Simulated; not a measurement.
# AsAu: one candidate structure, part 3 of 4

Where does AsAu go from the start given, FeSi (B20) type (P2_13, No. 198)?

DFT PBE, scalar-relativistic, plane waves, PAW.

**4. The relaxation (candidate A)**

File input.yaml:

```yaml
crystal:
  lattice:
    - [5.7878014526, 0.0, 0.0]
    - [0.0, 5.7878014526, 0.0]
    - [0.0, 0.0, 5.7878014526]
  atoms:
    - { symbol: As, position: [0.0294696929, 0.0294696929, 0.0294696929] }
    - { symbol: As, position: [0.4705303071, 0.9705303071, 0.5294696929] }
    - { symbol: As, position: [0.5294696929, 0.4705303071, 0.9705303071] }
    - { symbol: As, position: [0.9705303071, 0.5294696929, 0.4705303071] }
    - { symbol: Au, position: [0.7811740589, 0.7811740589, 0.7811740589] }
    - { symbol: Au, position: [0.7188259411, 0.2188259411, 0.2811740589] }
    - { symbol: Au, position: [0.2811740589, 0.7188259411, 0.2188259411] }
    - { symbol: Au, position: [0.2188259411, 0.2811740589, 0.7188259411] }
basis:
  ecutwfc: 420
kpoints:
  mp_grid: { grid: [8, 8, 8] }
hamiltonian:
  xc: pbe
scf:
  occupations: { method: gaussian, width: 0.1 }
output:
  forces: true
  stress: true
  eigenvalues: true
relax:
  adjacent_minimum: "off"
  f_tol: 0.01
  max_steps: 80
  cell: { stress_tol: 0.05 }
```

Started as:

```bash
$ dft run input.yaml --threads 1 --pin off --max-ram 2560MiB --backend cpu --events-out ev --progress --plain --runs-dir out
```

What it wrote:

```text
Warning: RAYON_NUM_THREADS=1 ignored (pool sized by the plan → 1); use --threads N
Engine: dft, x86_64-unknown-linux-gnu
Pseudopotentials: kind: paw
Pseudopotential: As, paw, valence charge 15, recommended cutoff 420 eV (normal), As.paw
Pseudopotential: Au, paw, valence charge 19, recommended cutoff 420 eV (normal), Au.paw
Functional definition: PBE
  parameter kappa = 0.804
  parameter beta = 0.06672455060314922
  exchange = pbe_x(kappa = kappa, mu = beta*pi^2/3)
  correlation = pbe_c(beta = beta)
Crystal: 8 atoms, lattice volume = 193.884 Å³
Basis set: ecut = 420 eV, 3791 PW (Γ), exchange–correlation on 80×80×80 points (8 copies of the dense FFT grid, shifted against one another)
Bands: 82, of which v1, the nominal top of the filled ones, is band 68 counted from 1 (67 counted from 0)
Symmetry: 12 space group operations
Space group: P213 (ITA 198), of the structure as read, at distance tolerance 5.8e-5 Å
k-points: 45 of 512 (time reversal used)
Non-local potential: As, projectors of the file, l = 0: 2, l = 1: 2, l = 2: 3, l = 3: 1
Non-local potential: Au, projectors of the file, l = 0: 3, l = 1: 2, l = 2: 2, l = 3: 1
PAW form: soft (Blöchl's): semilocal exchange-correlation on the pseudo side does not see the compensation charge
PAW one-centre angular grid: As, 590 points (default); XC on 64 Gauss nodes
PAW one-centre angular grid: Au, 590 points (default); XC on 64 Gauss nodes
Initial density: superposition of atomic densities (neutral atoms: chi_scale 0, normalization atom), corrected by the library's trained network
Initial wavefunctions: pseudopotential atomic-orbital guess
Functional: x = pbe(κ = 0.804, μ = 0.2195149727645171), c = pbe(β = 0.06672455060314922)
SCF iter   1: F=—  HF=-72020.001319 eV  |F-HF|=—  |Δ(HF+E_count)|=         —  Δρ=2.23e-3  dr2=3.61e-3  ethr=1.77e-3  ⟨swp⟩=5.2  Hψ=12124  notcnv=0  defer=78
preconditioner: auto → LDOS  [metal: Δε(μ)=0.092 eV  Ē_g=9.141 eV  σ=0.100 eV  W_gap=0.46  n_scr=56 (ndim 8)  ℏωp=21.3 eV  f_vac=0.074  D(μ)=4.62/eV (n_scr^D=26)  β→1.0]
SCF iter   2: F=—  HF=-72020.010123 eV  |F-HF|=—  |Δ(HF+E_count)|=   8.80e-3  Δρ=7.82e-4  dr2=1.22e-3  ethr=2.66e-6  ⟨swp⟩=2.6  Hψ=7341  notcnv=0  defer=135
SCF iter   3: F=—  HF=-72020.009889 eV  |F-HF|=—  |Δ(HF+E_count)|=   2.34e-4  Δρ=2.92e-4  dr2=2.30e-4  ethr=8.95e-7  ⟨swp⟩=2.0  Hψ=6256  notcnv=0  defer=135
SCF iter   4: F=—  HF=-72020.009839 eV  |F-HF|=—  |Δ(HF+E_count)|=   5.05e-5  Δρ=4.38e-5  dr2=3.89e-6  ethr=1.69e-7  ⟨swp⟩=2.0  Hψ=4764  notcnv=0  defer=135
SCF iter   5: F=—  HF=-72020.009910 eV  |F-HF|=—  |Δ(HF+E_count)|=   7.10e-5  Δρ=1.44e-5  dr2=4.88e-7  ethr=2.86e-9  ⟨swp⟩=2.0  Hψ=4832  notcnv=0  defer=135
SCF iter   6: F=-72020.009910 eV  HF=-72020.009910 eV  |F-HF|=3.02e-8  |Δ(HF+E_count)|=   5.74e-8  Δρ=4.87e-6  dr2=4.52e-8  ethr=7.35e-11  ⟨swp⟩=9.1  Hψ=16762  notcnv=0
SCF 1 converged in 6 iterations: F = -72020.009910 eV  dr2 = 4.52e-8
relax step   1: F+E_penalty+E_count = -72020.00990997 eV  Δ(F+E_penalty+E_count) = +0.000e0 eV  max|allowed force component| = 4.103e-2 eV/Å  Δτ_max = 0.0000 Å  P = -0.202 GPa  Ω = 193.884 Å³  (6 SCF iters, dr2 threshold 1.00e-7 eV, accepted)
Crystal: 8 atoms, lattice volume = 193.852 Å³
Initial density: handed on by an earlier stage of this run
Initial wavefunctions: those handed on with the density
iter 1 solved again at ethr=2.83e-6 eV; its pass at ethr=3.10e-3 eV (dr2=3.85e-3 eV) is discarded
SCF iter   1: F=—  HF=-72020.014317 eV  |F-HF|=—  |Δ(HF+E_count)|=         —  Δρ=1.47e-3  dr2=4.18e-3  ethr=2.83e-6  ⟨swp⟩=2.0  Hψ=12995  notcnv=0
preconditioner: auto → LDOS  [metal: Δε(μ)=0.078 eV  Ē_g=9.161 eV  σ=0.100 eV  W_gap=0.40  n_scr=56 (ndim 8)  ℏωp=21.3 eV  f_vac=0.070  D(μ)=4.64/eV (n_scr^D=26)  β→1.0]
SCF iter   2: F=—  HF=-72020.014455 eV  |F-HF|=—  |Δ(HF+E_count)|=   1.37e-4  Δρ=1.07e-3  dr2=4.08e-3  ethr=2.83e-6  ⟨swp⟩=2.0  Hψ=6581  notcnv=0
SCF iter   3: F=—  HF=-72020.013108 eV  |F-HF|=—  |Δ(HF+E_count)|=   1.35e-3  Δρ=1.24e-4  dr2=2.31e-5  ethr=2.83e-6  ⟨swp⟩=2.0  Hψ=5102  notcnv=0
SCF iter   4: F=—  HF=-72020.013119 eV  |F-HF|=—  |Δ(HF+E_count)|=   1.14e-5  Δρ=1.84e-5  dr2=5.17e-7  ethr=1.70e-8  ⟨swp⟩=2.0  Hψ=6587  notcnv=0
SCF iter   5: F=-72020.013120 eV  HF=-72020.013120 eV  |F-HF|=5.81e-9  |Δ(HF+E_count)|=   2.32e-7  Δρ=5.83e-6  dr2=5.64e-8  ethr=7.74e-11  ⟨swp⟩=5.4  Hψ=14086  notcnv=0
SCF 2 converged in 5 iterations: F = -72020.013120 eV  dr2 = 5.64e-8
relax step   2: F+E_penalty+E_count = -72020.01311964 eV  Δ(F+E_penalty+E_count) = -3.210e-3 eV  max|allowed force component| = 1.553e-2 eV/Å  Δτ_max = 0.0171 Å  P = +0.023 GPa  Ω = 193.852 Å³  energy of the carried Pulay correction = +6.733e-6 eV  (5 SCF iters, dr2 threshold 1.05e-7 eV, accepted)
Crystal: 8 atoms, lattice volume = 196.357 Å³
Basis set: ecut = 420 eV, 3887 PW (Γ), exchange–correlation on 80×80×80 points (8 copies of the dense FFT grid, shifted against one another)
iter 1 solved again at ethr=6.55e-5 eV; its pass at ethr=3.10e-3 eV (dr2=8.91e-2 eV) is discarded
SCF iter   1: F=—  HF=-72020.046431 eV  |F-HF|=—  |Δ(HF+E_count)|=         —  Δρ=6.89e-3  dr2=9.36e-2  ethr=6.55e-5  ⟨swp⟩=2.0  Hψ=14022  notcnv=0
preconditioner: auto → LDOS  [metal: Δε(μ)=0.028 eV  Ē_g=9.159 eV  σ=0.100 eV  W_gap=0.16  n_scr=56 (ndim 8)  ℏωp=21.2 eV  f_vac=0.083  D(μ)=4.47/eV (n_scr^D=26)  β→1.0]
SCF iter   2: F=—  HF=-72020.047100 eV  |F-HF|=—  |Δ(HF+E_count)|=   6.69e-4  Δρ=4.73e-3  dr2=8.41e-2  ethr=6.55e-5  ⟨swp⟩=2.1  Hψ=7203  notcnv=0
SCF iter   3: F=—  HF=-72020.019415 eV  |F-HF|=—  |Δ(HF+E_count)|=   2.77e-2  Δρ=5.89e-4  dr2=6.45e-4  ethr=6.18e-5  ⟨swp⟩=2.0  Hψ=5635  notcnv=0
SCF iter   4: F=—  HF=-72020.019321 eV  |F-HF|=—  |Δ(HF+E_count)|=   9.43e-5  Δρ=9.43e-5  dr2=1.88e-5  ethr=4.75e-7  ⟨swp⟩=2.0  Hψ=6567  notcnv=0
SCF iter   5: F=—  HF=-72020.019321 eV  |F-HF|=—  |Δ(HF+E_count)|=   2.31e-7  Δρ=2.58e-5  dr2=9.46e-7  ethr=1.38e-8  ⟨swp⟩=2.0  Hψ=5127  notcnv=0
SCF iter   6: F=—  HF=-72020.019332 eV  |F-HF|=—  |Δ(HF+E_count)|=   1.14e-5  Δρ=6.02e-6  dr2=6.01e-8  ethr=6.95e-10  ⟨swp⟩=2.0  Hψ=6566  notcnv=0
SCF iter   7: F=-72020.019332 eV  HF=-72020.019332 eV  |F-HF|=4.80e-10  |Δ(HF+E_count)|=   1.18e-8  Δρ=1.63e-6  dr2=3.63e-9  ethr=1.11e-11  ⟨swp⟩=4.6  Hψ=13082  notcnv=0
SCF 3 converged in 7 iterations: F = -72020.019332 eV  dr2 = 3.63e-9
relax step   3: F+E_penalty+E_count = -72020.01933216 eV  Δ(F+E_penalty+E_count) = -6.213e-3 eV  max|allowed force component| = 5.430e-2 eV/Å  Δτ_max = 0.0651 Å  P = -0.177 GPa  Ω = 196.357 Å³  energy of the carried Pulay correction = -5.204e-4 eV  (7 SCF iters, dr2 threshold 1.51e-8 eV, accepted)
[... from here on, the SCF cycles and remarks between the steps are left out ...]
relax step   4: F+E_penalty+E_count = -72020.02526857 eV  Δ(F+E_penalty+E_count) = -5.936e-3 eV  max|allowed force component| = 5.824e-2 eV/Å  Δτ_max = 0.0668 Å  P = -0.237 GPa  Ω = 198.157 Å³  energy of the carried Pulay correction = -8.948e-4 eV  (6 SCF iters, dr2 threshold 1.84e-7 eV, accepted)
relax step   5: F+E_penalty+E_count = -72020.03304818 eV  Δ(F+E_penalty+E_count) = -7.780e-3 eV  max|allowed force component| = 3.063e-2 eV/Å  Δτ_max = 0.0791 Å  P = -0.143 GPa  Ω = 198.976 Å³  energy of the carried Pulay correction = -1.064e-3 eV  (6 SCF iters, dr2 threshold 2.12e-7 eV, accepted)
relax step   6: F+E_penalty+E_count = -72020.03678949 eV  Δ(F+E_penalty+E_count) = -3.741e-3 eV  max|allowed force component| = 1.638e-2 eV/Å  Δτ_max = 0.0778 Å  P = -0.181 GPa  Ω = 199.549 Å³  energy of the carried Pulay correction = -1.182e-3 eV  (7 SCF iters, dr2 threshold 5.86e-8 eV, accepted)
relax step   7: F+E_penalty+E_count = -72020.03668850 eV  Δ(F+E_penalty+E_count) = +1.010e-4 eV  max|allowed force component| = 2.272e-2 eV/Å  Δτ_max = 0.0204 Å  P = +0.300 GPa  Ω = 198.238 Å³  energy of the carried Pulay correction = -9.116e-4 eV  (6 SCF iters, dr2 threshold 8.21e-8 eV, rejected (line search))
relax step   8: F+E_penalty+E_count = -72020.03757735 eV  Δ(F+E_penalty+E_count) = -7.879e-4 eV  max|allowed force component| = 2.790e-3 eV/Å  Δτ_max = 0.0098 Å  P = -0.031 GPa  Ω = 199.134 Å³  energy of the carried Pulay correction = -1.097e-3 eV  (8 SCF iters, accepted)
relax step   9: F+E_penalty+E_count = -72020.03762396 eV  Δ(F+E_penalty+E_count) = -4.662e-5 eV  max|allowed force component| = 9.112e-3 eV/Å  Δτ_max = 0.0295 Å  P = +0.032 GPa  Ω = 198.966 Å³  energy of the carried Pulay correction = -1.062e-3 eV  (8 SCF iters, accepted)
relax step  10: F+E_penalty+E_count = -72020.03775431 eV  Δ(F+E_penalty+E_count) = -1.303e-4 eV  max|allowed force component| = 9.670e-4 eV/Å  Δτ_max = 0.0124 Å  P = -0.008 GPa  Ω = 199.085 Å³  energy of the carried Pulay correction = -1.087e-3 eV  (8 SCF iters, accepted)
Initial wavefunctions: pseudopotential atomic-orbital guess (no wavefunctions were taken with the density)
iter 1 solved again at ethr=1.53e-7 eV; its pass at ethr=3.10e-3 eV (dr2=2.08e-4 eV) is discarded
SCF iter   1: F=—  HF=-72020.037755 eV  |F-HF|=—  |Δ(HF+E_count)|=         —  Δρ=1.63e-4  dr2=1.74e-6  ethr=1.53e-7  ⟨swp⟩=3.0  Hψ=21240  notcnv=0
preconditioner: auto → LDOS  [metal: Δε(μ)=0.021 eV  Ē_g=9.203 eV  σ=0.100 eV  W_gap=0.12  n_scr=56 (ndim 8)  ℏωp=21.1 eV  f_vac=0.102  D(μ)=5.80/eV (n_scr^D=32)  β→1.0]
SCF iter   2: F=—  HF=-72020.038839 eV  |F-HF|=—  |Δ(HF+E_count)|=   1.08e-3  Δρ=1.09e-5  dr2=1.28e-7  ethr=1.28e-9  ⟨swp⟩=2.0  Hψ=6754  notcnv=0
SCF iter   3: F=—  HF=-72020.038838 eV  |F-HF|=—  |Δ(HF+E_count)|=   6.81e-7  Δρ=4.82e-6  dr2=2.66e-8  ethr=9.40e-11  ⟨swp⟩=2.0  Hψ=6758  notcnv=0
SCF iter   4: F=—  HF=-72020.038839 eV  |F-HF|=—  |Δ(HF+E_count)|=   4.73e-7  Δρ=1.50e-6  dr2=3.55e-9  ethr=1.96e-11  ⟨swp⟩=2.0  Hψ=6035  notcnv=0
SCF iter   5: F=—  HF=-72020.038839 eV  |F-HF|=—  |Δ(HF+E_count)|=   3.02e-8  Δρ=3.53e-7  dr2=3.08e-10  ethr=2.61e-12  ⟨swp⟩=2.0  Hψ=6755  notcnv=0
SCF iter   6: F=-72020.038839 eV  HF=-72020.038839 eV  |F-HF|=8.73e-11  |Δ(HF+E_count)|=  2.62e-10  Δρ=8.76e-8  dr2=1.38e-11  ethr=1.00e-12  ⟨swp⟩=4.5  Hψ=12650  notcnv=0
SCF 11 converged in 6 iterations: F = -72020.038839 eV  dr2 = 1.38e-11
relax step  11: F+E_penalty+E_count = -72020.03883868 eV  Δ(F+E_penalty+E_count) = -1.084e-3 eV  max|allowed force component| = 9.672e-4 eV/Å  Δτ_max = 0.0000 Å  P = -0.009 GPa  Ω = 199.085 Å³  stress off target by 8.95e-3 GPa  SCF on the basis re-selected at this cell (its energy is not comparable with the rows above)  (6 SCF iters)
basis re-selected at this cell: Δ(F+E_penalty+E_count) = -1.084e-3 eV, ΔP = -0.001 GPa vs the last step (what re-selecting the basis moved, of the pressure what is left beyond the Pulay correction that the steps carried, after the strain that the cell walked since its last selection, with what the two solves' SCF thresholds leave and, on support functions, any second-order correction that the steps lacked; it is no measure of the basis error at this ecutwfc). This SCF's stress stands 8.95e-3 GPa from its target on what of the cell is left free (relax.cell.stress_tol is 5.00e-2 GPa) and its largest allowed force component is 9.67e-4 eV/Å (relax.f_tol is 1.00e-2 eV/Å): within both
SCF converged after 6 iterations
Free energy (F): -72020.038839 eV
Harris-Foulkes:  -72020.038839 eV  (|F-HF|=8.73e-11)
Internal energy: -72020.009824 eV  (E = F + TS)
E sigma→0 (E₀):  -72020.024331 eV
Entropy (-TS):   -0.029015 eV (-3.627 meV/atom)
Fermi energy:    10.253781 eV
--- Per-component energies (eV) ---
  E_band       = -2564.520918
  E_kinetic    = 2820.724795
  E_local      = -18041.470857  (includes V_loc(G=0)·N_el)
  E_nonlocal   = -2391.308602
  E_hartree    = 8488.170113
  E_xc         = -1224.964289
  E_vxc        = -1412.458369  (∫ρ·V_xc dr)
  E_paw        = -46165.343522  (= ΣΔE_a)
  E_vpaw       = -516.353735  (= ΣTr[D̂ρ^β])
  E_aug_tail   = 0.005543  (compensation charges beyond the density's cutoff)
  E_ewald      = -15505.823006
  E_smearing   = -0.029015  (= −TS)
  E_closure    = 0.000000  (closes the sum)
  Σ components = -72020.038839   (vs F -72020.038839, Δ=0.00e0)
--- Forces (eV/Å), atoms counted from 1 ---
  atom   1  As    -0.00096722    -0.00096722    -0.00096722
  atom   2  As     0.00096722     0.00096722    -0.00096722
  atom   3  As    -0.00096722     0.00096722     0.00096722
  atom   4  As     0.00096722    -0.00096722     0.00096722
  atom   5  Au     0.00065590     0.00065590     0.00065590
  atom   6  Au    -0.00065590    -0.00065590     0.00065590
  atom   7  Au     0.00065590    -0.00065590    -0.00065590
  atom   8  Au    -0.00065590     0.00065590    -0.00065590
  max |Σ_I F_I| component: 2.29e-16 eV/Å
--- Stress (GPa, compression-positive) ---
       -0.008952      -0.000000      -0.000000
       -0.000000      -0.008952      -0.000000
        0.000000      -0.000000      -0.008952
  P = ⅓ Tr σ = -0.0090 GPa (-0.090 kbar)
--- Band table (eV; the first three rows and the last of 45) ---
  k-point 0: bands = ["-95.5610", "-95.5609", "-95.5609", "-95.5609", "-46.9886", "-46.9886", "-46.9886", "-46.9875", "-46.9874", "-46.9874", "-46.9874", "-46.9874", "-46.9874", "-46.9868", "-46.9868", "-46.9868", "-25.5509", "-25.5509", "-25.5509", "-25.5491", "-25.5491", "-25.5491", "-25.5490", "-25.5490", "-25.5490", "-25.5490", "-25.5490", "-25.5490", "-25.5408", "-25.5408", "-25.5408", "-25.5408", "-25.5408", "-25.5401", "-25.5401", "-25.5401", "-1.7855", "-0.5564", "-0.5564", "-0.5564", "4.3412", "4.3412", "4.3412", "4.7340", "4.7340", "4.7340", "5.6267", "5.6267", "5.6272", "5.6272", "5.6272", "5.6284", "6.0551", "6.0551", "6.2790", "6.2790", "6.2790", "6.4650", "6.4650", "6.4650", "6.8302", "6.8302", "6.8302", "9.2298", "9.2310", "9.2310", "9.2310", "9.2316", "9.2316", "11.8829", "12.9120", "12.9120", "12.9120", "14.5071", "14.5071", "14.5071", "14.8567", "14.8567", "14.8567", "16.7399", "16.7399", "16.7399"]
  k-point 1: bands = ["-95.5610", "-95.5609", "-95.5609", "-95.5609", "-46.9885", "-46.9885", "-46.9885", "-46.9875", "-46.9875", "-46.9874", "-46.9874", "-46.9874", "-46.9874", "-46.9869", "-46.9868", "-46.9868", "-25.5508", "-25.5508", "-25.5508", "-25.5491", "-25.5491", "-25.5491", "-25.5491", "-25.5490", "-25.5490", "-25.5490", "-25.5490", "-25.5490", "-25.5408", "-25.5408", "-25.5408", "-25.5408", "-25.5407", "-25.5401", "-25.5401", "-25.5401", "-1.7451", "-0.6107", "-0.5569", "-0.5569", "4.3428", "4.3944", "4.3944", "4.7085", "4.7572", "4.7572", "5.5740", "5.5740", "5.5933", "5.5933", "5.6131", "5.6132", "6.0392", "6.0634", "6.2049", "6.2535", "6.2535", "6.2702", "6.5507", "6.5507", "6.7518", "6.7518", "7.2610", "9.1116", "9.1116", "9.2643", "9.2643", "9.3549", "9.3549", "11.5573", "12.6971", "12.6971", "13.2640", "14.4657", "14.7284", "14.7284", "14.9439", "15.0266", "15.0266", "16.4152", "16.9615", "16.9615"]
  k-point 2: bands = ["-95.5610", "-95.5609", "-95.5609", "-95.5609", "-46.9884", "-46.9884", "-46.9883", "-46.9876", "-46.9876", "-46.9874", "-46.9874", "-46.9874", "-46.9873", "-46.9870", "-46.9869", "-46.9869", "-25.5506", "-25.5506", "-25.5506", "-25.5493", "-25.5493", "-25.5493", "-25.5491", "-25.5491", "-25.5490", "-25.5490", "-25.5490", "-25.5490", "-25.5408", "-25.5408", "-25.5407", "-25.5407", "-25.5407", "-25.5402", "-25.5402", "-25.5402", "-1.6277", "-0.7616", "-0.5580", "-0.5580", "4.3544", "4.5488", "4.5488", "4.6396", "4.8261", "4.8261", "5.4370", "5.4370", "5.5269", "5.5269", "5.5551", "5.5552", "5.9835", "5.9959", "6.0870", "6.1569", "6.1569", "6.2453", "6.6084", "6.6084", "6.7627", "6.7627", "7.9606", "8.8169", "8.8169", "9.3330", "9.3330", "9.7007", "9.7007", "10.9705", "12.1693", "12.1693", "13.8914", "14.4356", "15.0979", "15.3327", "15.3327", "15.4945", "15.4945", "15.7844", "17.5197", "17.5197"]
  k-point 44: bands = ["-95.5609", "-95.5609", "-95.5609", "-95.5609", "-46.9885", "-46.9885", "-46.9885", "-46.9885", "-46.9871", "-46.9871", "-46.9871", "-46.9871", "-46.9870", "-46.9870", "-46.9870", "-46.9870", "-25.5503", "-25.5503", "-25.5503", "-25.5503", "-25.5491", "-25.5491", "-25.5491", "-25.5491", "-25.5491", "-25.5491", "-25.5491", "-25.5491", "-25.5405", "-25.5405", "-25.5405", "-25.5405", "-25.5405", "-25.5405", "-25.5405", "-25.5405", "-0.8806", "-0.8806", "-0.8806", "-0.8806", "5.0005", "5.0005", "5.0005", "5.0005", "5.0010", "5.0010", "5.0010", "5.0010", "5.2788", "5.2788", "5.2788", "5.2788", "6.1514", "6.1514", "6.1514", "6.1514", "6.1517", "6.1517", "6.1517", "6.1517", "6.5194", "6.5194", "6.5194", "6.5194", "11.2736", "11.2736", "11.2736", "11.2736", "11.2745", "11.2745", "11.2745", "11.2745", "13.3208", "13.3208", "13.3208", "13.3208", "17.8061", "17.8061", "17.8061", "17.8061", "17.8066", "17.8066"]
--- Relaxed structure (10 steps of the walk, 9 accepted, 1 SCFs on fresh bases) ---
  F+E_penalty+E_count = -72020.03883868 eV   max|allowed force component| = 9.672e-4 eV/Å   (the final SCF, on the basis selected at the relaxed cell)
  cell:  # Å, volume = 199.0853 Å³
    - [5.839106762691894, 1.951609010312399e-32, 5.135813185032632e-33]
    - [1.951609010312399e-32, 5.839106762691894, -2.619264724366641e-32]
    - [4.108650548026104e-33, -2.619264724366641e-32, 5.839106762691894]
  atoms:
    - { symbol: As, position: [7.297568997925179e-5, 7.29756899792506e-5, 7.297568997924924e-5] }
    - { symbol: As, position: [0.4999270243100207, 0.9999270243100208, 0.5000729756899792] }
    - { symbol: As, position: [0.5000729756899792, 0.4999270243100207, 0.9999270243100208] }
    - { symbol: As, position: [0.9999270243100208, 0.5000729756899792, 0.4999270243100207] }
    - { symbol: Au, position: [0.7500630759044258, 0.7500630759044258, 0.7500630759044258] }
    - { symbol: Au, position: [0.7499369240955742, 0.24993692409557425, 0.2500630759044257] }
    - { symbol: Au, position: [0.2500630759044257, 0.7499369240955742, 0.24993692409557425] }
    - { symbol: Au, position: [0.24993692409557425, 0.2500630759044257, 0.7499369240955742] }
```

It took 6.5 min on 1 thread of Intel Xeon 6975P-C (Granite Rapids), shared host; peak memory 0.8 GiB.

The steps of the relaxation:

| step | energy from step 1 (eV/cell) | largest force component (eV/Å) | pressure (GPa) | volume (Å³) |
| --- | --- | --- | --- | --- |
| 1 | 0.0000 | 0.0410 | -0.20 | 193.88 |
| 2 | -0.0032 | 0.0155 | 0.02 | 193.85 |
| 3 | -0.0094 | 0.0543 | -0.18 | 196.36 |
| 4 | -0.0154 | 0.0582 | -0.24 | 198.16 |
| 5 | -0.0231 | 0.0306 | -0.14 | 198.98 |
| 6 | -0.0269 | 0.0164 | -0.18 | 199.55 |
| 7 | -0.0268 | 0.0227 | 0.30 | 198.24 |
| 8 | -0.0277 | 0.0028 | -0.03 | 199.13 |
| 9 | -0.0277 | 0.0091 | 0.03 | 198.97 |
| 10 | -0.0278 | 0.0010 | -0.01 | 199.09 |
| 11 | -0.0289 | 0.0010 | -0.01 | 199.09 |

Step 1 is the start. Step 11 repeats the geometry before it on a plane-wave basis chosen anew for that cell, so its energy need not be comparable with the rows above. Step 7 was tried and not accepted.

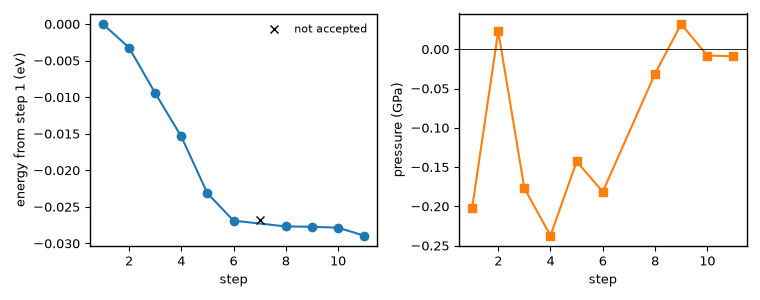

Energy and pressure along the relaxation.

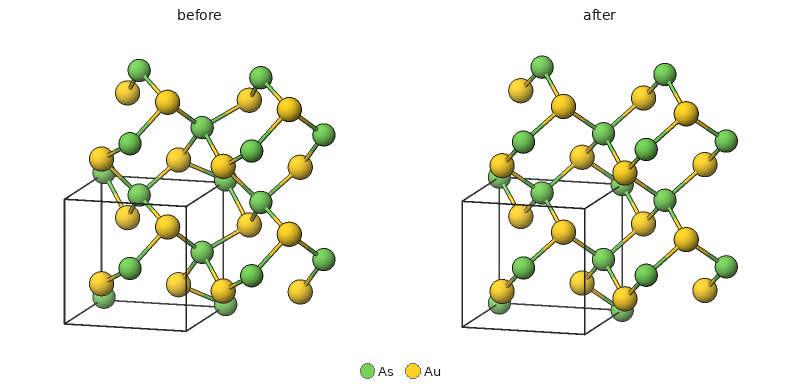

The structure before (left) and after (right) the relaxation, drawn at the same scale.

|  | before | after | change |
| --- | --- | --- | --- |
| a (Å) | 5.788 | 5.839 | +0.9 % |
| b (Å) | 5.788 | 5.839 | +0.9 % |
| c (Å) | 5.788 | 5.839 | +0.9 % |
| volume (Å³/atom) | 24.24 | 24.89 | +2.7 % |
| shortest distance (Å) | 2.489 | 2.528 | +1.6 % |
| space group (0.01 Å) | P2_13 | F-43m | changed |

The run keeps the 12 symmetry operations of the start, so it could not have lowered the symmetry.

(Continued in part 4 of 4.)
